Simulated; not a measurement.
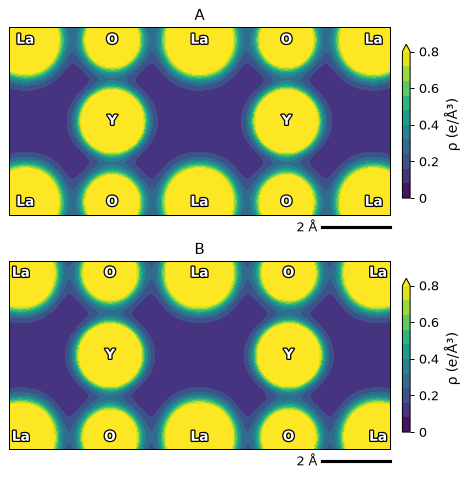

La3YO2. The valence electron density of two cells that differ in size and shape, on the (100) plane of each (indices in the axes of the calculation cell), at one length scale and on one colour scale: B has 22.8 Å³ an atom and A 21.4.

Space group P4/mmm; a generated structure, not necessarily the stable one.

Level of theory: DFT PBE, scalar-relativistic, plane waves, PAW.

The larger cell:

```
La Y O
1.0
     5.30051    0.00000    0.00000
     0.00000    5.30051    0.00000
     0.00000    0.00000    4.86707
La Y O
3 1 2
Direct
  0.50000 0.50000 0.00000
  0.00000 0.50000 0.50000
  0.50000 0.00000 0.50000
  0.00000 0.00000 0.00000
  0.50000 0.50000 0.50000
  0.00000 0.00000 0.50000
```

The smaller cell: a = 5.169 Å, b = 5.169 Å, c = 4.811 Å, α = 90.00°, β = 90.00°, γ = 90.00°.

**What does the compression do to the bonding and the properties?**

From the larger cell to the smaller, one La–O contact goes from 2.65 to 2.58 Å, and the density at its midpoint from 0.27 to 0.31 e/Å³; Y–O goes from 2.43 to 2.41 Å, and the density at its midpoint from 0.3 to 0.32 e/Å³; the pressure goes from 0.0 to 5.0 GPa.

Wall times with 6 atoms in the input: PBE fixed-volume relaxation, 32 s; PBE cell relaxation, 69 s. They ran on one thread of Intel Xeon Platinum 8488C (Sapphire Rapids). This isn't a like-for-like benchmark. The hosts were shared, so the times are rough. The program was a development build.
